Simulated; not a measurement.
# HfO2 (model cell, started as CdI2 type): phonons and vibrational spectra, part 2 of 3

Aim: the vibrations of HfO2 (model cell, started as CdI2 type), their spectra, and whether the structure is stable.

DFT PBEsol, scalar-relativistic, plane waves, PAW.

So far: The structure; Coarse relaxation; Relaxation. The relaxed cell has a = 3.219, c = 5.135 Å (conventional setting).

The structure was built from a prototype and need not be the compound's stable phase.

## 4. Relaxing to small forces for the phonons

Phonons need a cell at rest on their own settings, so the relaxation is repeated with tight tolerances on forces and stress on the k mesh and occupations of the first response run.

The input, input.yaml:

```yaml
crystal:
  lattice:
    - [3.2191591453, 0.0, 0.0]
    - [-1.6095795727, 2.7878735987, 0.0]
    - [0.0, 0.0, 5.1347023804]
  atoms:
    - { symbol: Hf, position: [0.0, 0.0, 0.0] }
    - { symbol: O, position: [0.3333333333, 0.6666666667, 0.1879374088] }
    - { symbol: O, position: [0.6666666667, 0.3333333333, 0.8120625912] }
kpoints:
  mp_grid: { grid: [9, 9, 4] }
hamiltonian:
  xc: pbesol
scf:
  occupations: { method: fixed }
output:
  forces: true
  stress: true
  eigenvalues: true
relax:
  adjacent_minimum: "off"
  f_tol: 0.001
  max_steps: 60
  cell: { stress_tol: 0.01 }
```

Command:

```sh
$ dft run input.yaml --threads 4 --pin off --max-ram 7168MiB --backend cpu --events-out ev --progress --plain --runs-dir out
```

Numbers of over 12 decimals in the logs are rounded to 6 here.

The program printed:

```text
[...]
Crystal: 3 atoms, lattice volume = 46.082 Å³
Basis set: ecut = 420 eV, 929 PW (Γ), exchange–correlation on 48×48×72 points (8 copies of the dense FFT grid, shifted against one another)
Bands: 23, of which v1, the nominal top of the filled ones, is band 19 counted from 1 (18 counted from 0)
Symmetry: 12 space group operations
[...]
k-points: 43 of 324
[...]
--- Relaxed structure (10 steps of the walk, 10 accepted, 5 SCFs on fresh bases) ---
[...]
cell:  # Å, volume = 46.8394 Å³
    - [3.219074, 2.8866658023797543e-11, -1.698650572973203e-18]
    - [-1.609537, 2.787799, 0]
    - [-2.7094234073925034e-18, -1.5642863336716386e-18, 5.219378]
  atoms:
    - { symbol: Hf, position: [0, 0, 0.0] }
    - { symbol: O, position: [0.333333, 0.666667, 0.184902] }
    - { symbol: O, position: [0.666667, 0.333333, 0.815098] }
[key lines of the parts left out:]
SCF converged after 7 iterations
Free energy (F): -16724.462842 eV
Fermi energy:    7.933726 eV
P = ⅓ Tr σ = 0.0062 GPa (0.062 kbar)
```

It took 12 s on 4 threads of Arm Neoverse V1, shared host; peak memory 0.38 GiB; 43 s of CPU time.

Step by step:

```
step  energy less that of the first step (eV)  largest force component (eV/Å)  pressure (GPa)  volume (Å³)
   1                                   0.0000                          0.0016            0.02        46.08
   2                                   0.0002                          0.0015            0.00        46.14
   3                                   0.0006                          0.0003            0.01        46.24
   4                                   0.0006                          0.0001            0.00        46.24
  5*                                  -0.0001                          0.0001            0.02        46.24
   6                                   0.0004                          0.0003            0.00        46.39
  7*                                  -0.0002                          0.0003            0.02        46.39
   8                                   0.0003                          0.0003            0.01        46.52
   9                                   0.0005                          0.0001            0.00        46.56
 10*                                  -0.0002                          0.0001            0.01        46.56
  11                                   0.0003                          0.0000            0.01        46.70
  12                                   0.0005                          0.0000            0.00        46.73
 13*                                  -0.0001                          0.0001            0.00        46.73
  14                                   0.0003                          0.0007            0.00        46.84
 15*                                  -0.0002                          0.0007            0.01        46.84
```

Relaxation steps marked * repeat the geometry before them on a plane-wave basis chosen anew for their cell, so energy and pressure can jump there.

Forces are held to the 12 operations that the run works with; a distortion that breaks them can't arise in this run.

| conventional cell, symmetrised | before | after | change |
| --- | --- | --- | --- |
| a (Å) | 3.219 | 3.219 | -0.0 % |
| b (Å) | 3.219 | 3.219 | -0.0 % |
| c (Å) | 5.135 | 5.219 | +1.6 % |
| volume (Å³/atom) | 15.36 | 15.61 | +1.6 % |

The atoms that moved most (Å, as changes of fractional coordinates times the final cell):

| atom | dx | dy | dz | length |
| --- | --- | --- | --- | --- |
| O2 | 0.000 | 0.000 | -0.016 | 0.016 |
| O3 | 0.000 | 0.000 | 0.016 | 0.016 |

Final coordinates:

```cif
data_structure
_symmetry_space_group_name_H-M 'P 1'
_symmetry_Int_Tables_number 1
_cell_length_a 3.2191
_cell_length_b 3.2191
_cell_length_c 5.2194
_cell_angle_alpha 90.000
_cell_angle_beta 90.000
_cell_angle_gamma 120.000
_cell_volume 46.84
loop_
_atom_site_label
_atom_site_type_symbol
_atom_site_fract_x
_atom_site_fract_y
_atom_site_fract_z
_atom_site_occupancy
Hf1 Hf 0.00000 0.00000 0.00000 1
O2 O 0.33333 0.66667 0.18490 1
O3 O 0.66667 0.33333 0.81510 1
```

This step gave:

```yaml
pressure: 0.006180 GPa
gap_on_the_k_mesh: 4.791 eV
volume_per_atom: 15.61 Å³
direct_gap_on_mesh: 5.036 eV
```

The largest force component left is 0.65 meV/Å and the pressure is 0.006 GPa, within the tolerances set. The cell now holds 15.61 Å³/atom.

## 5. Zone-centre response

The zone centre comes first: it holds the modes that light can see, as far as symmetry allows. The response to a homogeneous field gives the Born charges and the dielectric tensor, and its change with displacement the Raman tensors.

The input, input.yaml:

```yaml
crystal:
  lattice:
    - [3.2190735056, 0.0, 0.0]
    - [-1.6095367528, 2.7877994325, 0.0]
    - [0.0, 0.0, 5.2193780117]
  atoms:
    - { symbol: Hf, position: [0.0, 0.0, 0.0] }
    - { symbol: O, position: [0.3333333333, 0.6666666667, 0.184901773] }
    - { symbol: O, position: [0.6666666667, 0.3333333333, 0.815098227] }
kpoints:
  mp_grid: { grid: [9, 9, 4] }
hamiltonian:
  xc: pbesol
scf:
  occupations: { method: fixed }
output:
  eigenvalues: true
phonons:
  method: dfpt
  dielectric: true
  rigid_motions: translations
  raman: true
```

The program printed:

```text
[...]
Crystal: 3 atoms, lattice volume = 46.839 Å³
Basis set: ecut = 420 eV, 941 PW (Γ), exchange–correlation on 48×48×72 points (8 copies of the dense FFT grid, shifted against one another)
Bands: 23, of which v1, the nominal top of the filled ones, is band 19 counted from 1 (18 counted from 0)
Symmetry: 12 space group operations
k-points: 95 of 324 (irreducible under 2 space group operations, time reversal used)
[...]
SCF iter   1: F=—  HF=-16724.486785 eV  |F-HF|=—  |Δ(HF+E_count)|=         —  Δρ=1.55e-2  dr2=9.85e-2  ethr=1.77e-3  ⟨swp⟩=4.3  Hψ=7481  notcnv=0  defer=178
[...]
SCF iter  10: F=-16724.462842 eV  HF=-16724.462842 eV  |F-HF|=2.91e-11  |Δ(HF+E_count)|=  4.44e-10  Δρ=1.93e-7  dr2=2.21e-11  ethr=1.00e-12  ⟨swp⟩=9.0  Hψ=12849  notcnv=0
SCF 1 converged in 10 iterations: F = -16724.462842 eV  dr2 = 2.21e-11
[...]
NSCF: frozen V_eff on 4 k-points
DFPT response loops at Γ: preconditioner auto → none (the input reference at scf.mixing.eps_inf says where Resta's filter doesn't serve); β = 0.50; Broyden in place of MSR1
── the response to a field inside a basis, on 10×10×6 k-points: an SCF that follows is theirs, and a resumed run solves both again ──
Bands: 20, of which v1, the nominal top of the filled ones, is band 19 counted from 1 (18 counted from 0)
k-points: 165 of 600 (irreducible under 4 space group operations)
[...]
Eigensolver: Dense (165 Hₖ)
SCF iter   1: F=—  HF=-16724.467295 eV  |F-HF|=—  |Δ(HF+E_count)|=         —  Δρ=5.88e-4  dr2=2.46e-5  ethr=1.00e-1
[...]
SCF iter   8: F=-16724.467295 eV  HF=-16724.467295 eV  |F-HF|=1.82e-11  |Δ(HF+E_count)|=  5.82e-11  Δρ=1.10e-7  dr2=1.82e-11  ethr=1.00e-12
SCF 1 converged in 8 iterations: F = -16724.467295 eV  dr2 = 1.82e-11
[...]
SCF converged after 10 iterations
Free energy (F): -16724.462842 eV
[...]
Internal energy: -16724.462842 eV  (E = F + TS)
E sigma→0 (E₀):  -16724.462842 eV
Fermi energy:    7.933723 eV
[...]
--- Band table (eV; the first three rows and the last of 95) ---
  k-point 0: bands = [... 15 lower, 4.3700, 7.6144, 7.7312, 7.7312, 13.0966, 13.0966, 13.2059, 15.7550]
  k-point 1: bands = [... 15 lower, 4.5515, 7.3014, 7.7230, 7.7230, 13.0844, 13.0844, 13.5833, 15.8298]
  k-point 2: bands = [... 15 lower, 4.7723, 6.9599, 7.7146, 7.7146, 13.0723, 13.0723, 14.0235, 15.9968]
  k-point 94: bands = [... 15 lower, 5.4421, 6.4490, 6.7286, 7.7866, 13.5522, 13.7965, 14.7790, 16.7440]
--- Phonons (Γ-DFPT): 4 representative perturbations + reference, on 95 of 324 k-points (Σ response iterations 16) ---
  k mesh reduced under 2 symmetry operations, with k and −k counted as one. Each operation leaves every solved perturbation unchanged. A smaller set is not considered because the run solves the response to a homogeneous field
  ASR residual: 8.139e-5 → 0.000e0 eV/Å²; symmetrization residual: 1.796e-5 eV/Å²
  ASR residual per site (eV/Å²): 4.36e-5 8.14e-5 8.14e-5
  Γ frequencies (cm⁻¹): 0.00 0.00 0.00 276.20 276.20 458.74 521.49 521.49 548.80
  ε∞ (high-frequency dielectric tensor):
        4.409219     0.000000     0.000000
        0.000000     4.409219    -0.000000
        0.000000    -0.000000     2.298077
  ε⁰ (static dielectric tensor: ions relaxed, cell fixed):
       23.482043     0.000000     0.000000
        0.000000    23.482043    -0.000000
        0.000000    -0.000000     3.086175
  ε⁰ − ε∞ (ionic part):
       19.072824     0.000000     0.000000
        0.000000    19.072824    -0.000000
        0.000000    -0.000000     0.788098
  softest optical mode at Γ: 276.20 cm⁻¹; the repairs (sum rule, projections) moved no ω² at Γ by more than (2.03 cm⁻¹)²
  Born effective charges Z* (e; rows j = field, columns β = displacement):
    site 0:
         6.13019    0.00000    0.00000
         0.00000    6.13019    0.00000
         0.00000    0.00000    2.06969
    site 1:
        -3.06509    0.00000    0.00000
         0.00000   -3.06509   -0.00000
         0.00000   -0.00000   -1.03484
    site 2:
        -3.06509    0.00000   -0.00000
         0.00000   -3.06509   -0.00000
         0.00000   -0.00000   -1.03484
  Z* charge neutrality: 8.997e-5 e pre-enforcement
  k-mesh period / interband length: 29.0 Å / 1.38 Å = 20.99 at k = (0.0000, 0.0000, 0.0000), direct gap 5.365 eV — 14 or more, which is no proof of convergence
  Raman tensors (in the event stream and the table raman_tensors.tsv): an entry may err by 9.2e-3 Å², one of the second-order susceptibility by 7.5e-21 pm/V (basis, points and sum rule); their sum over the sites missed zero by 4.441e-16 Å² ahead of its enforcement
  optical modes at Γ without the LO–TO term, one row a degenerate level:
      ω (cm⁻¹)  modes    IR ((D/Å)²/amu)  static Raman (Å⁴/amu)  depolarisation
        276.20      2            63.9045                 0.0000               —
        458.74      1             3.6422                 0.0000               —
        521.49      2             0.0000                47.0457           0.750
        548.80      1             0.0000                28.5721           0.001
  optical modes at Γ + LO–TO along q̂ = [1.0000, 0.0000, 0.0000]:
      ω (cm⁻¹)  modes    IR ((D/Å)²/amu)  static Raman (Å⁴/amu)  depolarisation
        276.20      1            31.9523                 0.0000               —
        458.74      1             3.6422                 0.0000               —
        521.49      2             0.0000                47.0457           0.750
        548.80      1             0.0000                28.5721           0.001
        637.39      1            31.9523                 0.0000               —
  optical modes at Γ + LO–TO along q̂ = [0.0000, 1.0000, 0.0000]:
      ω (cm⁻¹)  modes    IR ((D/Å)²/amu)  static Raman (Å⁴/amu)  depolarisation
        276.20      1            31.9523                 0.0000               —
        458.74      1             3.6422                 0.0000               —
        521.49      2             0.0000                47.0457           0.750
        548.80      1             0.0000                28.5721           0.001
        637.39      1            31.9523                 0.0000               —
  optical modes at Γ + LO–TO along q̂ = [0.0000, 0.0000, 1.0000]:
      ω (cm⁻¹)  modes    IR ((D/Å)²/amu)  static Raman (Å⁴/amu)  depolarisation
        276.20      2            63.9045                 0.0000               —
        521.49      2             0.0000                47.0457           0.750
        531.61      1             3.6422                 0.0000               —
        548.80      1             0.0000                28.5721           0.001
```

It took 5.2 min on 4 threads; peak memory 2 GiB; 20 min of CPU time.

The column dr2 measures how far the density is from self-consistency, as an energy; F and HF (Harris–Foulkes) agree once it is small.

This step gave:

```yaml
sum_rule_residual_before_enforcement: 8.14e-5 eV/Å²
miss_of_the_charge_sum_rule: 9.00e-5 e
point_group: -3m
highest_optical_mode_at_the_zone_centre_no_lo_to_term: 548.8 cm⁻¹
lowest_optical_zone_centre_mode: 276.2 cm⁻¹
mean_high_frequency_dielectric_constant: 3.706
largest_born_charge_third_of_the_trace: 4.777 e
mean_static_dielectric_constant: 16.68
top_of_the_zone_centre_spectrum_with_the_field: 637.4 cm⁻¹
```

Without the LO-TO term. Patterns of degenerate modes are one choice out of their space. The modes at Γ (shares of kinetic energy by element, %):

```
mode  frequency (cm⁻¹)  symmetry  Hf %  O %
   1               0.0  acoustic    85   15
   2               0.0  acoustic    85   15
   3               0.0  acoustic    85   15
   4             276.2        Eu    15   85
   5             276.2        Eu    15   85
   6             458.7       A2u    15   85
   7             521.5        Eg     0  100
   8             521.5        Eg     0  100
   9             548.8       A1g     0  100
```

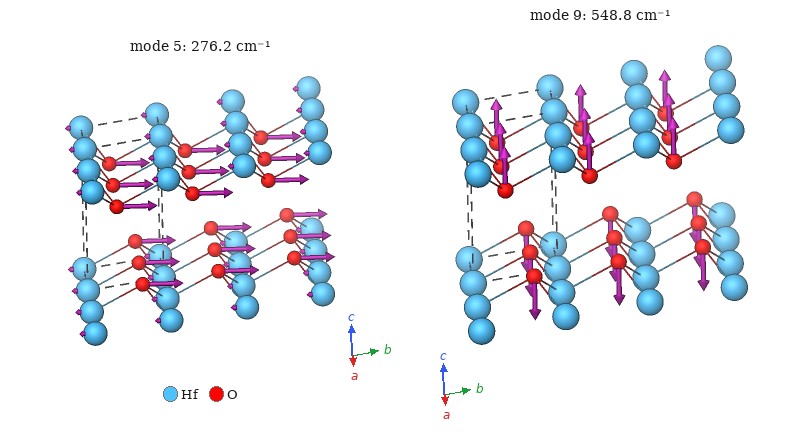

Displacement patterns of modes 5 and 9 at Γ; arrows are exaggerated. Bonds to atoms that aren't drawn are left out. 3×3×1 cells are drawn. Some periodic images of atoms are drawn too.

Optical modes at the zone centre, without and with the macroscopic field of the longitudinal modes; each column is sorted by frequency, so a row need not hold one and the same mode. Modes with and without the field, by row:

| rank among optical modes | no field (cm⁻¹) | q along (1, 0, 0) (cm⁻¹) | q along (0, 0, 1) (cm⁻¹) |
| --- | --- | --- | --- |
| 1 | 276.2 | 276.2 | 276.2 |
| 2 | 276.2 | 458.7 | 276.2 |
| 3 | 458.7 | 521.5 | 521.5 |
| 4 | 521.5 | 521.5 | 521.5 |
| 5 | 521.5 | 548.8 | 531.6 |
| 6 | 548.8 | 637.4 | 548.8 |

Born charge (rows field, columns displacement) (e), principal values of the symmetric part by kind of site:

| atom | atoms with these values | low | middle | high | mean |
| --- | --- | --- | --- | --- | --- |
| Hf1 | 1 | 2.07 | 6.13 | 6.13 | 4.78 |
| O2 | 2 | -3.07 | -3.07 | -1.03 | -2.39 |

In full for Hf1:

```
6.13 0.00 0.00
0.00 6.13 0.00
0.00 0.00 2.07
```

High-frequency dielectric tensor:

```
4.41 0.00 0.00
0.00 4.41 0.00
0.00 0.00 2.30
```

Static dielectric tensor (ions relaxed, fixed cell):

```
23.48  0.00  0.00
 0.00 23.48  0.00
 0.00  0.00  3.09
```

Transverse modes. Infrared lines, with heights relative to the strongest:

```csv
position (cm⁻¹),label,relative intensity
276,Eu,100
459,A2u,5.7
522,Eg,0.0
549,A1g,0.0
```

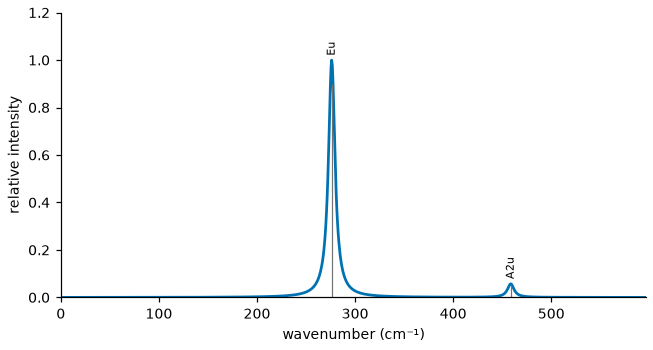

The infrared spectrum, broadened with Lorentzians of width 8 cm⁻¹; bars mark the lines.

Activity x (w_L - w)^4 (n + 1)/w, 532 nm, 300 K; modes without the macroscopic field alone. Lines of the Raman spectrum (strongest = 100):

```
position (cm⁻¹)  label  relative intensity
            276     Eu                 0.0
            459    A2u                 0.0
            522     Eg                 100
            549    A1g                  57
```

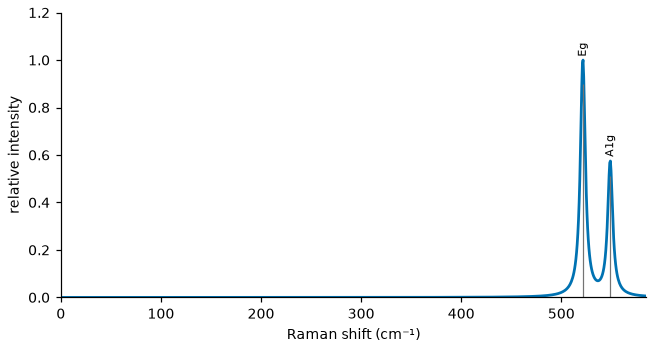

The Raman spectrum, broadened with Lorentzians of width 6 cm⁻¹; bars mark the lines.

Before it was imposed, the acoustic sum rule was missed by 8.1e-5 eV/Å² and the charge sum rule by 9.0e-5 e. Small misses are needed for a sound result but don't prove that mesh and cutoff are converged. The lowest optical mode is real, 276 cm⁻¹.

[end of part 2 of 3]

[Logs are printed without paths, hosts, clocks, repeated set-up lines and the standing remarks that a program may print on its own settings, such as how far it seeks lower states.]

[Hosts, paths, dates, database ids (printed as entryN), source tags and the programs' standing remarks are cut or masked in the printed files.]
